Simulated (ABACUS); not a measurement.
# DyAgB₄F₁₆: band-structure run (part 1 of 3)

The run: band-structure run of DyAgB₄F₁₆ (P1, 22 atoms in the cell). Method and program: Kohn-Sham DFT of a periodic cell, PBE, PseudoDojo NC SR 0.4.1 PBE standard, lanthanides 3+ (f in core), no spin polarisation (ABACUS 3.10.1).

The structure was built on a prototype by a generator; it need not be a known phase. It belongs to a series of runs on one base structure; here: bands on the converged density.

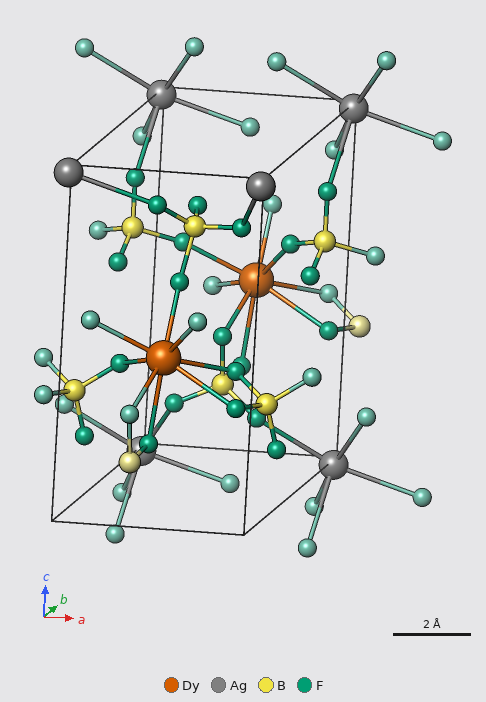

The input geometry (ball-and-stick view of the cell of the calculation, seen slightly off an axis; neighbours outside the cell are drawn fainter). An atom can appear more than once, as a periodic image.

### Input
```
INPUT_PARAMETERS
suffix              DyAgB4F16
calculation         nscf
basis_type          lcao
pseudo_dir          ./
orbital_dir         ./
symmetry            -1
dft_functional      pbe
ecutwfc             100.0
pseudo_rcut         10
nspin               1
nbands              99
ks_solver           genelpa
smearing_method     fd
smearing_sigma      0.00367493
scf_thr             1e-07
scf_nmax            100
mixing_type         broyden
mixing_beta         0.7
init_chg            file
out_band            1
```

### File STRU
```
ATOMIC_SPECIES
Dy 162.5000 Dy.upf
Ag 107.8682 Ag.upf
B 10.8100 B.upf
F 18.9984 F.upf

NUMERICAL_ORBITAL
Dy_confined-atom_8au_2s1p1d.orb
Ag_confined-atom_7au_2s1p1d.orb
B_confined-atom_7au_1s1p.orb
F_confined-atom_6au_1s1p.orb

LATTICE_CONSTANT
1.8897261246

LATTICE_VECTORS
5.4053900000 -0.1247800000 -0.0296000000
0.1513200000 6.8721400000 0.1622500000
0.5295900000 1.2588900000 9.4209700000

ATOMIC_POSITIONS
Direct

Dy
0.0
1
0.5192600000 0.0275200000 0.4723800000 1 1 1

Ag
0.0
1
0.0030800000 0.9624700000 0.9868400000 1 1 1

B
0.0
4
0.9811900000 0.2151300000 0.3195900000 1 1 1
0.5517800000 0.2268800000 0.7993000000 1 1 1
0.4733700000 0.8134700000 0.2248100000 1 1 1
0.9948600000 0.7388200000 0.6627200000 1 1 1

F
0.0
16
0.1967400000 0.2406300000 0.3980900000 1 1 1
0.9178100000 0.0073000000 0.3501200000 1 1 1
0.0158600000 0.2805800000 0.1789600000 1 1 1
0.7716200000 0.3023900000 0.3844900000 1 1 1
0.4761400000 0.4101300000 0.8152200000 1 1 1
0.8073300000 0.1978500000 0.8115500000 1 1 1
0.4209300000 0.0742300000 0.8875400000 1 1 1
0.5016300000 0.1984200000 0.6473300000 1 1 1
0.2548100000 0.7542000000 0.1764500000 1 1 1
0.4671800000 0.0264000000 0.2292800000 1 1 1
0.4926700000 0.7381600000 0.3764800000 1 1 1
0.6804700000 0.7664400000 0.1483500000 1 1 1
0.0044300000 0.5747800000 0.6020000000 1 1 1
0.1981100000 0.8767200000 0.5992800000 1 1 1
0.0041900000 0.7167900000 0.8076400000 1 1 1
0.7665500000 0.8507100000 0.6215800000 1 1 1
```

### File KPT
```
K_POINTS
11
Line
-0.50000000 0.00000000 0.00000000 6 // X
0.00000000 0.00000000 0.00000000 6 // G
0.00000000 0.50000000 0.00000000 1 // Y
-0.50000000 0.50000000 0.00000000 6 // L
0.00000000 0.00000000 0.00000000 6 // G
0.00000000 -0.50000000 -0.50000000 1 // Z
-0.50000000 -0.50000000 -0.50000000 6 // N
0.00000000 0.00000000 0.00000000 6 // G
0.00000000 0.00000000 -0.50000000 1 // M
-0.50000000 0.00000000 -0.50000000 6 // R
0.00000000 0.00000000 0.00000000 1 // G
```

Hardware: 8 threads of Intel Xeon (Granite Rapids), 64 GiB of memory available, shared host.

Command:
```bash
OMP_NUM_THREADS=1 mpirun -np 8 abacus > log
```

### Log
```
ABACUS v3.10.1

               Atomic-orbital Based Ab-initio Computation at UStc

 ------------------------------------------------------------------------------------

 READING GENERAL INFORMATION
                           global_out_dir = OUT.DyAgB4F16/
                           global_in_card = INPUT
                               pseudo_dir = ./
                              orbital_dir = ./
                                    DSIZE = 8
                                    GSIZE = 1

 READING UNITCELL INFORMATION
                                    ntype = 4
                  lattice constant (Bohr) = 1.88973
              lattice constant (Angstrom) = 1

 READING ATOM TYPE 1
                               atom label = Dy
                      L=0, number of zeta = 2
                      L=1, number of zeta = 1
                      L=2, number of zeta = 1
             number of atom for this type = 1

 READING ATOM TYPE 2
                               atom label = Ag
                      L=0, number of zeta = 2
                      L=1, number of zeta = 1
                      L=2, number of zeta = 1
             number of atom for this type = 1

 READING ATOM TYPE 3
                               atom label = B
                      L=0, number of zeta = 1
                      L=1, number of zeta = 1
             number of atom for this type = 4

 READING ATOM TYPE 4
                               atom label = F
                      L=0, number of zeta = 1
                      L=1, number of zeta = 1
             number of atom for this type = 16

                        TOTAL ATOM NUMBER = 22
DIRECT COORDINATES
    atom                   x                   y                   z     mag                  vx                  vy                  vz
taud_Dy1            0.5192600000        0.0275200000        0.4723800000  0.0000        0.0000000000        0.0000000000        0.0000000000
taud_Ag1            0.0030800000        0.9624700000        0.9868400000  0.0000        0.0000000000        0.0000000000        0.0000000000
taud_B1            0.9811900000        0.2151300000        0.3195900000  0.0000        0.0000000000        0.0000000000        0.0000000000
taud_B2            0.5517800000        0.2268800000        0.7993000000  0.0000        0.0000000000        0.0000000000        0.0000000000
taud_B3            0.4733700000        0.8134700000        0.2248100000  0.0000        0.0000000000        0.0000000000        0.0000000000
taud_B4            0.9948600000        0.7388200000        0.6627200000  0.0000        0.0000000000        0.0000000000        0.0000000000
taud_F1            0.1967400000        0.2406300000        0.3980900000  0.0000        0.0000000000        0.0000000000        0.0000000000
taud_F2            0.9178100000        0.0073000000        0.3501200000  0.0000        0.0000000000        0.0000000000        0.0000000000
taud_F3            0.0158600000        0.2805800000        0.1789600000  0.0000        0.0000000000        0.0000000000        0.0000000000
taud_F4            0.7716200000        0.3023900000        0.3844900000  0.0000        0.0000000000        0.0000000000        0.0000000000
taud_F5            0.4761400000        0.4101300000        0.8152200000  0.0000        0.0000000000        0.0000000000        0.0000000000
taud_F6            0.8073300000        0.1978500000        0.8115500000  0.0000        0.0000000000        0.0000000000        0.0000000000
taud_F7            0.4209300000        0.0742300000        0.8875400000  0.0000        0.0000000000        0.0000000000        0.0000000000
taud_F8            0.5016300000        0.1984200000        0.6473300000  0.0000        0.0000000000        0.0000000000        0.0000000000
taud_F9            0.2548100000        0.7542000000        0.1764500000  0.0000        0.0000000000        0.0000000000        0.0000000000
taud_F10           0.4671800000        0.0264000000        0.2292800000  0.0000        0.0000000000        0.0000000000        0.0000000000
taud_F11           0.4926700000        0.7381600000        0.3764800000  0.0000        0.0000000000        0.0000000000        0.0000000000
taud_F12           0.6804700000        0.7664400000        0.1483500000  0.0000        0.0000000000        0.0000000000        0.0000000000
taud_F13           0.0044300000        0.5747800000        0.6020000000  0.0000        0.0000000000        0.0000000000        0.0000000000
taud_F14           0.1981100000        0.8767200000        0.5992800000  0.0000        0.0000000000        0.0000000000        0.0000000000
taud_F15           0.0041900000        0.7167900000        0.8076400000  0.0000        0.0000000000        0.0000000000        0.0000000000
taud_F16           0.7665500000        0.8507100000        0.6215800000  0.0000        0.0000000000        0.0000000000        0.0000000000

                          Volume (Bohr^3) = 2355.99
                             Volume (A^3) = 349.122

 Lattice vectors: (Cartesian coordinate: in unit of a_0)
             +5.40539            -0.12478             -0.0296
             +0.15132            +6.87214            +0.16225
             +0.52959            +1.25889            +9.42097
 Reciprocal vectors: (Cartesian coordinate: in unit of 2 pi/a_0)
            +0.184858         -0.00383721         -0.00987884
          +0.00326042           +0.145908          -0.0196804
         +0.000524658         -0.00252491           +0.106454
 The esolver type has been set to : ksdft_lcao

                PAO radial cut off (Bohr) = 10

 Read in pseudopotential file is Dy.upf
                     pseudopotential type = NC
          exchange-correlation functional = PBE
                 nonlocal core correction = 1
                        valence electrons = 11
                                     lmax = 3
                           number of zeta = 4
                     number of projectors = 7
                           L of projector = 0
                           L of projector = 0
                           L of projector = 1
                           L of projector = 1
                           L of projector = 2
                           L of projector = 2
                           L of projector = 3
                PAO radial cut off (Bohr) = 10

 Read in pseudopotential file is Ag.upf
                     pseudopotential type = NC
          exchange-correlation functional = PBE
                 nonlocal core correction = 1
                        valence electrons = 19
                                     lmax = 2
                           number of zeta = 4
                     number of projectors = 6
                           L of projector = 0
                           L of projector = 0
                           L of projector = 1
                           L of projector = 1
                           L of projector = 2
                           L of projector = 2
                PAO radial cut off (Bohr) = 10

 Read in pseudopotential file is B.upf
                     pseudopotential type = NC
          exchange-correlation functional = PBE
                 nonlocal core correction = 1
                        valence electrons = 3
                                     lmax = 1
                           number of zeta = 2
                     number of projectors = 4
                           L of projector = 0
                           L of projector = 0
                           L of projector = 1
                           L of projector = 1
                PAO radial cut off (Bohr) = 10

 Read in pseudopotential file is F.upf
                     pseudopotential type = NC
          exchange-correlation functional = PBE
                 nonlocal core correction = 1
                        valence electrons = 7
                                     lmax = 2
                           number of zeta = 2
                     number of projectors = 5
                           L of projector = 0
                           L of projector = 0
                           L of projector = 1
                           L of projector = 1
                           L of projector = 2
     initial pseudo atomic orbital number = 100

 SETUP THE ELECTRONS NUMBER
            electron number of element Dy = 11
      total electron number of element Dy = 11
            electron number of element Ag = 19
      total electron number of element Ag = 19
             electron number of element B = 3
       total electron number of element B = 12
             electron number of element F = 7
       total electron number of element F = 112
            AUTOSET number of electrons:  = 154
                           occupied bands = 77
                                   NLOCAL = 100
                                   NBANDS = 99
                                   NBANDS = 99
                                   NLOCAL = 100

%%%%%%%%%%%%%%%%%%%%%%%%%%%%%%%%%%%%%%%%%%%%%%%%%%%%%%%%%%%%%%%%%%%%%%%%%%%%%%%%%%%%%%%%%%%%%%%%%%%%%%%%%%
 Warning: the number of valence electrons in pseudopotential > 11 for Ag: [Kr] 4d10 5s1
 Pseudopotentials with additional electrons can yield (more) accurate outcomes, but may be less efficient.
 If you're confident that your chosen pseudopotential is appropriate, you can safely ignore this warning.
%%%%%%%%%%%%%%%%%%%%%%%%%%%%%%%%%%%%%%%%%%%%%%%%%%%%%%%%%%%%%%%%%%%%%%%%%%%%%%%%%%%%%%%%%%%%%%%%%%%%%%%%%%

 SETUP THE PLANE WAVE BASIS
 energy cutoff for charge/potential (unit:Ry) = 400
            fft grid for charge/potential = [ 72, 90, 120 ]
                        fft grid division = [ 4, 5, 3 ]
        big fft grid for charge/potential = [ 18, 18, 40 ]
                                     nbxx = 1620
                                     nrxx = 97200

 SETUP PLANE WAVES FOR CHARGE/POTENTIAL
                    number of plane waves = 318389
                         number of sticks = 4229

 PARALLEL PW FOR CHARGE/POTENTIAL
     PROC   COLUMNS(POT)             PW
        1            528          39798
        2            529          39800
        3            529          39799
        4            529          39799
        5            528          39797
        6            529          39800
        7            529          39799
        8            528          39797
 --------------- sum -------------------
        8           4229         318389
                            number of |g| = 37662
                                  max |g| = 36.1821
                                  min |g| = 0.0564463

----------- Double Check Mixing Parameters Begin ------------
mixing_type: broyden
mixing_beta: 0.7
mixing_gg0: 1
mixing_gg0_min: 0.1
mixing_ndim: 8
----------- Double Check Mixing Parameters End ------------
```

Run time: the ABACUS run behind this (22 atoms in its input, one SCF iteration) took 5.2 s of wall time on 8 MPI ranks of Intel Xeon 6975P-C (Granite Rapids). The machine was shared, so the time is rough.
